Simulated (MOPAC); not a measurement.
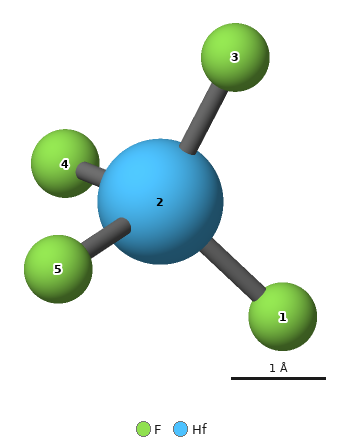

**Figure 1.** The structure as given in the input (ball-and-stick view, seen at a tilt; atoms are numbered from 1 in the order of the input). Sticks mark near contacts. Bond lengths as drawn: F–Hf 1.86 Å.

**Run report: HfF₄, frequency calculation**

- system: HfF₄
- method: PM6-D3H4, closed shell, dispersion D3H4 (MOPAC 23.2.5)

The geometry was optimised with PM6-D3H4.

### Input file (mol.mop)
```
PM6-D3H4 THERMO FORCE AUX(PRECISION=6) THREADS=1


F -0.899376 1 -0.126140 1 1.616982 1
Hf -0.004084 1 0.006595 1 -0.004391 1
F 1.598340 1 -0.926371 1 0.094943 1
F -1.057025 1 -0.713178 1 -1.353910 1
F 0.341679 1 1.792670 1 -0.376323 1
```

Command:
```bash
mopac mol.mop
```

### Output
```
MOPAC v23.2.5
PM6-D3H4 CALCULATION RESULTS

 *  PM6-D3H4   - CORRECT DISPERSION AND HYDROGEN BOND TERMS USING THE D3H4 METHOD
 *  FORCE      - FORCE CALCULATION SPECIFIED
 *  THREADS=1  - MULTI-THREADING NOT USED
 *  AUX        - OUTPUT AUXILIARY INFORMATION
 *  THERMO     - THERMODYNAMIC QUANTITIES TO BE CALCULATED
PM6-D3H4 THERMO FORCE AUX(PRECISION=6) THREADS=1

   ATOM   CHEMICAL          X               Y               Z
  NUMBER   SYMBOL      (ANGSTROMS)     (ANGSTROMS)     (ANGSTROMS)

     1       F         -0.89937600  *  -0.12614000  *   1.61698200  *
     2      Hf         -0.00408400  *   0.00659500  *  -0.00439100  *
     3       F          1.59834000  *  -0.92637100  *   0.09494300  *
     4       F         -1.05702500  *  -0.71317800  *  -1.35391000  *
     5       F          0.34167900  *   1.79267000  *  -0.37632300  *

          CARTESIAN COORDINATES

    NO.       ATOM           X           Y           Z

     1         F         -0.8994     -0.1261      1.6170
     2        Hf         -0.0041      0.0066     -0.0044
     3         F          1.5983     -0.9264      0.0949
     4         F         -1.0570     -0.7132     -1.3539
     5         F          0.3417      1.7927     -0.3763

           Empirical Formula: F4 Hf  =     5 atoms

      MOLECULAR POINT GROUP   :   Td

      RHF CALCULATION, NO. OF DOUBLY OCCUPIED LEVELS = 16

          HEAT OF FORMATION =    -401.115759 KCALS/MOLE

          CARTESIAN COORDINATE DERIVATIVES

   NUMBER  ATOM         X            Y            Z

     1       F     -0.002572     0.001635    -0.000896
     2      Hf     -0.014423     0.002192     0.005381
     3       F      0.003609     0.009094    -0.003969
     4       F      0.006326    -0.008602    -0.015487
     5       F      0.007061    -0.004319     0.014971

 DIPOLE           X         Y         Z       TOTAL
 POINT-CHG.    -0.000    -0.000     0.000     0.000
 HYBRID        -0.000     0.000     0.000     0.001
 SUM           -0.000     0.000     0.000     0.001

          GRADIENT NORM =   0.03178

          MOLECULAR WEIGHT =  254.48

          ROTATIONAL CONSTANTS IN CM(-1)

          A =    0.09651698   B =    0.09650840   C =    0.09648580

           PRINCIPAL MOMENTS OF INERTIA IN UNITS OF 10**(-40)*GRAM-CM**2

          A =      290.0293   B =      290.0551   C =      290.1230

          ORIENTATION OF MOLECULE IN FORCE CALCULATION

    NO.       ATOM         X         Y         Z

     1          F      -1.8569    0.0000    0.0000
     2         Hf      -0.0001    0.0000    0.0000
     3          F       0.6191    1.7507    0.0000
     4          F       0.6192   -0.8758    1.5158
     5          F       0.6191   -0.8754   -1.5160

    FIRST DERIVATIVES WILL BE USED IN THE CALCULATION OF SECOND DERIVATIVES

          ESTIMATED TIME TO COMPLETE CALCULATION =        0.12 SECONDS

    FOR POINT-GROUP Td   THERE ARE  24 UNIQUE SYMMETRY FUNCTIONS.

 STEP:   1 TIME =     0.00 SECS, INTEGRAL =      0.00 TIME LEFT: 172799.99
 STEP:   2 TIME =     0.00 SECS, INTEGRAL =      0.01 TIME LEFT: 172799.99
 STEP:   3 TIME =     0.00 SECS, INTEGRAL =      0.01 TIME LEFT: 172799.99
 STEP:   4 TIME =     0.00 SECS, INTEGRAL =      0.01 TIME LEFT: 172799.98
 STEP:   5 TIME =     0.00 SECS, INTEGRAL =      0.02 TIME LEFT: 172799.98
 STEP:   6 TIME =     0.00 SECS, INTEGRAL =      0.02 TIME LEFT: 172799.98
 STEP:   7                       INTEGRAL =      0.02 TIME LEFT: 172799.98
 STEP:   8                       INTEGRAL =      0.02 TIME LEFT: 172799.98
 STEP:   9                       INTEGRAL =      0.02 TIME LEFT: 172799.98
 STEP:  10                       INTEGRAL =      0.02 TIME LEFT: 172799.98
 STEP:  11                       INTEGRAL =      0.02 TIME LEFT: 172799.98
 STEP:  12                       INTEGRAL =      0.02 TIME LEFT: 172799.98
 STEP:  13                       INTEGRAL =      0.02 TIME LEFT: 172799.98
 STEP:  14                       INTEGRAL =      0.02 TIME LEFT: 172799.98
 STEP:  15                       INTEGRAL =      0.02 TIME LEFT: 172799.98

(To convert to Hartree/Bohr^2, multiply by (10^(-21) x N x a0^2)/(4.184 x 627.51) =  0.0642)

           FORCE MATRIX IN MILLIDYNES/ANGSTROM

                  F  1      Hf  2       F  3       F  4       F  5
 ------------------------------------------------------------------
     F    1   4.799007
    Hf    2   4.622479  11.578404
     F    3   0.228398   4.622047   4.799007
     F    4   0.228432   4.622988   0.228432   4.799007
     F    5   0.228415   4.622985   0.228415   0.228415   4.799007

          HEAT OF FORMATION =    -401.115759 KCALS/MOLE

          ZERO POINT ENERGY       5.050 KCAL/MOL

           NORMAL COORDINATE ANALYSIS (Total motion = 1 Angstrom)

   Root No.       1         2         3         4         5         6         7         8

                 1 T2      1 T2      1 T2      1 E       1 E       2 T2      2 T2      2 T2

                 145.0     145.0     145.0     173.6     173.6     685.4     685.4     685.4

           1   -0.0363    0.0370   -0.0560    0.0000    0.0000    0.0575    0.4648   -0.1330
           2    0.2484    0.0072   -0.1501   -0.0660    0.2411   -0.0018    0.0011    0.0031
           3    0.0693    0.2499    0.1220   -0.2411   -0.0660    0.0033    0.0002    0.0019
           4   -0.0337    0.0344   -0.0519    0.0000   -0.0000   -0.0083   -0.0670    0.0192
           5   -0.0611   -0.0018    0.0370    0.0000    0.0000    0.0331   -0.0209   -0.0575
           6   -0.0171   -0.0615   -0.0300   -0.0000   -0.0000   -0.0597   -0.0023   -0.0346
           7    0.0189   -0.1228    0.2408    0.0622   -0.2273   -0.0650    0.1002    0.1088
           8   -0.0855    0.0546   -0.0651   -0.0220    0.0804   -0.1867    0.2741    0.3136
           9    0.0693    0.2499    0.1220    0.2411    0.0660    0.0033    0.0001    0.0019
          10    0.1431   -0.2046    0.1092    0.1658    0.1676    0.1544    0.0365   -0.0130
          11    0.2395    0.0991   -0.0066    0.1832   -0.1227   -0.2196   -0.0455    0.0201
          12    0.0847    0.0906   -0.1266    0.0381   -0.1392    0.3804    0.0809   -0.0276
          13    0.1909   -0.0324    0.1932   -0.2280    0.0598   -0.0692    0.0279   -0.1428
          14    0.1719   -0.1443   -0.1255   -0.0952   -0.1988    0.0967   -0.0332    0.2036
          15   -0.0630   -0.0125    0.1648   -0.0381    0.1392    0.1736   -0.0593    0.3491

   Root No.       9

                 1 A1

                 694.2

           1    0.2500
           2   -0.0000
           3   -0.0000
           4   -0.0000
           5    0.0000
           6   -0.0000
           7   -0.0833
           8   -0.2357
           9   -0.0000
          10   -0.0833
          11    0.1179
          12   -0.2041
          13   -0.0833
          14    0.1178
          15    0.2041

           MASS-WEIGHTED COORDINATE ANALYSIS (NORMAL COORDINATES)

   Root No.       1         2         3         4         5         6         7         8

                 1 T2      1 T2      1 T2      1 E       1 E       2 T2      2 T2      2 T2

                 145.0     145.0     145.0     173.6     173.6     685.4     685.4     685.4

           1   -0.0736    0.0654   -0.1071    0.0001    0.0000    0.0974    0.7716   -0.2221
           2    0.4555    0.0139   -0.3045   -0.1260    0.4838   -0.0031    0.0019    0.0052
           3    0.1268    0.4892    0.2120   -0.4838   -0.1261    0.0056    0.0003    0.0031
           4   -0.2092    0.1861   -0.3043    0.0000   -0.0000   -0.0430   -0.3409    0.0981
           5   -0.3436   -0.0105    0.2298    0.0000    0.0000    0.1722   -0.1064   -0.2944
           6   -0.0957   -0.3691   -0.1600   -0.0000   -0.0000   -0.3101   -0.0119   -0.1771
           7    0.0572   -0.2175    0.4677    0.1189   -0.4562   -0.1101    0.1663    0.1816
           8   -0.1672    0.0964   -0.1224   -0.0420    0.1613   -0.3166    0.4550    0.5237
           9    0.1268    0.4892    0.2120    0.4838    0.1260    0.0055    0.0002    0.0031
          10    0.2851   -0.3777    0.2130    0.3357    0.3310    0.2618    0.0607   -0.0218
          11    0.4442    0.1993   -0.0354    0.3634   -0.2498   -0.3723   -0.0756    0.0336
          12    0.1462    0.1681   -0.2541    0.0728   -0.2793    0.6449    0.1343   -0.0461
          13    0.3724   -0.0407    0.3590   -0.4546    0.1251   -0.1174    0.0463   -0.2385
          14    0.3206   -0.2773   -0.2420   -0.1953   -0.3953    0.1640   -0.0551    0.3399
          15   -0.1065   -0.0152    0.3204   -0.0728    0.2794    0.2944   -0.0984    0.5828

   Root No.       9

                 1 A1

                 694.2

           1    0.5000
           2   -0.0000
           3   -0.0000
           4   -0.0000
           5    0.0000
           6   -0.0000
           7   -0.1667
           8   -0.4714
           9   -0.0000
          10   -0.1667
          11    0.2357
          12   -0.4082
          13   -0.1666
          14    0.2357
          15    0.4083

          DESCRIPTION OF VIBRATIONS

 VIBRATION          3    1T2         ATOM PAIR     ENERGY CONTRIBUTION    RADIAL
 FREQUENCY           145.04         Hf2 -- F 5         +32.9% ( 90.3%)      0.3%
 TRANSITION DIPOLE   0.6881         Hf2 -- F 3         +31.8% ( 88.8%)      0.6%
 TRAVEL (Ang.)       0.2272         F 1 -- Hf2         +19.4% ( 69.4%)      8.4%
 REDUCED MASS        8.9476         Hf2 -- F 4         +15.8% ( 62.6%)     14.1%
 EFFECTIVE MASS     74.2664
 FORCE CONSTANT      0.1109

 VIBRATION          5    1E          ATOM PAIR     ENERGY CONTRIBUTION    RADIAL
 FREQUENCY           173.58         Hf2 -- F 4         +25.0% ( 33.9%)      0.0%
 TRANSITION DIPOLE   0.0000         F 1 -- Hf2         +25.0% ( 33.9%)      0.0%
 TRAVEL (Ang.)       0.2860         Hf2 -- F 3         +25.0% ( 33.9%)      0.0%
 REDUCED MASS        4.7496         Hf2 -- F 5         +25.0% ( 33.9%)      0.0%
 EFFECTIVE MASS     18.9984
 FORCE CONSTANT      0.0843

 VIBRATION          8    2T2         ATOM PAIR     ENERGY CONTRIBUTION    RADIAL
 FREQUENCY           685.37         Hf2 -- F 5         +56.6% ( 78.3%)     97.4%
 TRANSITION DIPOLE   3.7014         Hf2 -- F 3         +34.6% ( 61.2%)     90.1%
 TRAVEL (Ang.)       0.1006         F 1 -- Hf2          +6.9% ( 27.3%)     45.6%
 REDUCED MASS        9.7299         Hf2 -- F 4          +2.0% ( 14.7%)      5.5%
 EFFECTIVE MASS     30.4158
 FORCE CONSTANT      2.6928

 VIBRATION          9    1A1         ATOM PAIR     ENERGY CONTRIBUTION    RADIAL
 FREQUENCY           694.24         Hf2 -- F 5         +25.0% ( 47.1%)    100.0%
 TRANSITION DIPOLE   0.0000         Hf2 -- F 3         +25.0% ( 47.1%)    100.0%
 TRAVEL (Ang.)       0.1430         F 1 -- Hf2         +25.0% ( 47.1%)    100.0%
 REDUCED MASS        4.7496         Hf2 -- F 4         +25.0% ( 47.1%)    100.0%
 EFFECTIVE MASS     18.9984
 FORCE CONSTANT      1.3487

      SYMMETRY NUMBER FOR POINT-GROUP Td  = 12

          SYSTEM IS A GROUND STATE

          MOLECULE IS NOT LINEAR

          THERE ARE  9 GENUINE VIBRATIONS IN THIS SYSTEM
          THIS THERMODYNAMICS CALCULATION IS LIMITED TO
          MOLECULES WHICH HAVE NO INTERNAL ROTATIONS

                    CALCULATED THERMODYNAMIC PROPERTIES
                                          *
   TEMP. (K)   PARTITION FUNCTION   H.O.F.    ENTHALPY  HEAT CAPACITY ENTROPY
                                   KCAL/MOL   CAL/MOLE    CAL/K/MOL  CAL/K/MOL

 298.00  VIB.     0.2819D+02                  2278.2121    12.8837    14.2799
         ROT.     0.1469D+05                   888.2803     2.9808    22.0474
         INT.     0.4139D+06                  3166.4924    15.8645    36.3273
         TRA.     0.3925D+28                  1480.4672     4.9680    42.5001
         TOT.                     -401.116    4646.9596    20.8325    78.8273

 200.00  VIB.     0.7445D+01                  1132.1585    10.3475     9.6502
         ROT.     0.8075D+04                   596.1613     2.9808    20.8587
         INT.     0.6012D+05                  1728.3198    13.3283    30.5089
         TRA.     0.2158D+28                   993.6021     4.9680    40.5189
         TOT.                     -403.041    2721.9219    18.2963    71.0278

 210.00  VIB.     0.8579D+01                  1237.1419    10.6479    10.1623
         ROT.     0.8688D+04                   625.9693     2.9808    21.0041
         INT.     0.7454D+05                  1863.1112    13.6287    31.1665
         TRA.     0.2322D+28                  1043.2822     4.9680    40.7613
         TOT.                     -402.856    2906.3935    18.5967    71.9278

 220.00  VIB.     0.9874D+01                  1345.0883    10.9400    10.6645
         ROT.     0.9316D+04                   655.7774     2.9808    21.1428
         INT.     0.9198D+05                  2000.8657    13.9208    31.8073
         TRA.     0.2490D+28                  1092.9623     4.9680    40.9924
         TOT.                     -402.669    3093.8281    18.8888    72.7997

 230.00  VIB.     0.1135D+02                  1455.9110    11.2230    11.1570
         ROT.     0.9958D+04                   685.5855     2.9808    21.2753
         INT.     0.1130D+06                  2141.4965    14.2038    32.4323
         TRA.     0.2661D+28                  1142.6424     4.9680    41.2133
         TOT.                     -402.479    3284.1389    19.1719    73.6456

 240.00  VIB.     0.1302D+02                  1569.5175    11.4966    11.6405
         ROT.     0.1061D+05                   715.3935     2.9808    21.4022
         INT.     0.1383D+06                  2284.9110    14.4774    33.0427
         TRA.     0.2837D+28                  1192.3226     4.9680    41.4247
         TOT.                     -402.285    3477.2336    19.4455    74.4674

 250.00  VIB.     0.1493D+02                  1685.8107    11.7603    12.1152
         ROT.     0.1128D+05                   745.2016     2.9808    21.5238
         INT.     0.1685D+06                  2431.0123    14.7411    33.6390
         TRA.     0.3016D+28                  1242.0027     4.9680    41.6275
         TOT.                     -402.090    3673.0150    19.7092    75.2665

 260.00  VIB.     0.1709D+02                  1804.6904    12.0139    12.5814
         ROT.     0.1197D+05                   775.0097     2.9808    21.6408
         INT.     0.2045D+06                  2579.7001    14.9947    34.2222
         TRA.     0.3199D+28                  1291.6828     4.9680    41.8224
         TOT.                     -401.891    3871.3828    19.9627    76.0445

 270.00  VIB.     0.1953D+02                  1926.0542    12.2571    13.0394
         ROT.     0.1267D+05                   804.8177     2.9808    21.7533
         INT.     0.2474D+06                  2730.8719    15.2380    34.7927
         TRA.     0.3385D+28                  1341.3629     4.9680    42.0099
         TOT.                     -401.690    4072.2348    20.2060    76.8025

 280.00  VIB.     0.2229D+02                  2049.7989    12.4901    13.4894
         ROT.     0.1338D+05                   834.6258     2.9808    21.8617
         INT.     0.2982D+06                  2884.4247    15.4709    35.3511
         TRA.     0.3575D+28                  1391.0430     4.9680    42.1905
         TOT.                     -401.487    4275.4677    20.4389    77.5416

 290.00  VIB.     0.2541D+02                  2175.8218    12.7128    13.9316
         ROT.     0.1410D+05                   864.4339     2.9808    21.9663
         INT.     0.3582D+06                  3040.2557    15.6936    35.8979
         TRA.     0.3768D+28                  1440.7231     4.9680    42.3649
         TOT.                     -401.282    4480.9788    20.6616    78.2627

 300.00  VIB.     0.2892D+02                  2304.0213    12.9254    14.3662
         ROT.     0.1483D+05                   894.2419     2.9808    22.0673
         INT.     0.4290D+06                  3198.2632    15.9062    36.4335
         TRA.     0.3964D+28                  1490.4032     4.9680    42.5333
         TOT.                     -401.074    4688.6664    20.8742    78.9668

 310.00  VIB.     0.3288D+02                  2434.2976    13.1282    14.7934
         ROT.     0.1558D+05                   924.0500     2.9808    22.1651
         INT.     0.5123D+06                  3358.3476    16.1090    36.9584
         TRA.     0.4164D+28                  1540.0833     4.9680    42.6962
         TOT.                     -400.864    4898.4309    21.0770    79.6546

 320.00  VIB.     0.3732D+02                  2566.5539    13.3215    15.2133
         ROT.     0.1634D+05                   953.8580     2.9808    22.2597
         INT.     0.6099D+06                  3520.4119    16.3023    37.4729
         TRA.     0.4367D+28                  1589.7634     4.9680    42.8539
         TOT.                     -400.653    5110.1754    21.2703    80.3269

 330.00  VIB.     0.4231D+02                  2700.6960    13.5055    15.6260
         ROT.     0.1711D+05                   983.6661     2.9808    22.3514
         INT.     0.7241D+06                  3684.3621    16.4863    37.9774
         TRA.     0.4574D+28                  1639.4435     4.9680    43.0068
         TOT.                     -400.439    5323.8056    21.4543    80.9842

 340.00  VIB.     0.4790D+02                  2836.6333    13.6806    16.0318
         ROT.     0.1790D+05                  1013.4742     2.9808    22.4404
         INT.     0.8573D+06                  3850.1075    16.6614    38.4722
         TRA.     0.4783D+28                  1689.1236     4.9680    43.1551
         TOT.                     -400.223    5539.2311    21.6294    81.6273

 350.00  VIB.     0.5416D+02                  2974.2787    13.8471    16.4308
         ROT.     0.1869D+05                  1043.2822     2.9808    22.5268
         INT.     0.1012D+07                  4017.5609    16.8279    38.9576
         TRA.     0.4996D+28                  1738.8037     4.9680    43.2991
         TOT.                     -400.006    5756.3646    21.7959    82.2567

 360.00  VIB.     0.6116D+02                  3113.5487    14.0055    16.8231
         ROT.     0.1950D+05                  1073.0903     2.9808    22.6108
         INT.     0.1193D+07                  4186.6390    16.9864    39.4339
         TRA.     0.5211D+28                  1788.4838     4.9680    43.4391
         TOT.                     -399.788    5975.1228    21.9544    82.8730

 370.00  VIB.     0.6898D+02                  3254.3636    14.1562    17.2089
         ROT.     0.2032D+05                  1102.8984     2.9808    22.6924
         INT.     0.1402D+07                  4357.2620    17.1370    39.9014
         TRA.     0.5430D+28                  1838.1639     4.9680    43.5752
         TOT.                     -399.567    6195.4259    22.1050    83.4766

 380.00  VIB.     0.7769D+02                  3396.6476    14.2994    17.5884
         ROT.     0.2115D+05                  1132.7064     2.9808    22.7719
         INT.     0.1643D+07                  4529.3540    17.2802    40.3603
         TRA.     0.5652D+28                  1887.8440     4.9680    43.7077
         TOT.                     -399.346    6417.1981    22.2482    84.0680

 390.00  VIB.     0.8740D+02                  3540.3285    14.4356    17.9616
         ROT.     0.2199D+05                  1162.5145     2.9808    22.8494
         INT.     0.1922D+07                  4702.8429    17.4164    40.8110
         TRA.     0.5876D+28                  1937.5242     4.9680    43.8367
         TOT.                     -399.122    6640.3671    22.3844    84.6477

 400.00  VIB.     0.9820D+02                  3685.3376    14.5651    18.3287
         ROT.     0.2284D+05                  1192.3226     2.9808    22.9248
         INT.     0.2243D+07                  4877.6601    17.5459    41.2536
         TRA.     0.6104D+28                  1987.2043     4.9680    43.9625
         TOT.                     -398.898    6864.8644    22.5139    85.2161

   *: NOTE: HEATS OF FORMATION ARE RELATIVE TO THE
            ELEMENTS IN THEIR STANDARD STATE AT 298K
              (=  Standard Enthalpy of Formation).

            Hvib:  Zero-point energy is not included.
                   frequencies of less than zero cm-1 are not included.
            Hrot = (3/2)RT
            Htra = (3/2)RT + pV = (5/2)RT

            Heat capacity is Cp, not Cv

           FORCE CONSTANT IN CARTESIAN COORDINATES (Millidynes/A)

    ATOM   CHEMICAL       X               Y               Z
   NUMBER   SYMBOL  FORCE CONSTANT  FORCE CONSTANT  FORCE CONSTANT

      1       F        4.793304        0.155174        0.155174
      2      Hf        6.684604        6.684604        6.684604
      3       F        0.670675        4.277804        0.155174
      4       F        0.670114        1.185790        3.247748
      5       F        0.670777        1.186102        3.246773

 *                    *
 * JOB ENDED NORMALLY *
 *                    *

 TOTAL JOB TIME:             0.03 SECONDS

 == MOPAC DONE ==
```

### Results in brief

```csv
quantity,value
outcome,converged
heat of formation,−401.12 kcal/mol
basis functions,25
zero-point energy,0.008048 hartree
"wavenumbers, lowest and highest",145 and 694 cm⁻¹
hardware,"1 thread of Intel Xeon (Granite Rapids), 128 GiB of memory available, shared host"
peak memory,0.082 GiB
```

### Remarks

MOPAC's energies along a path are heats of formation.
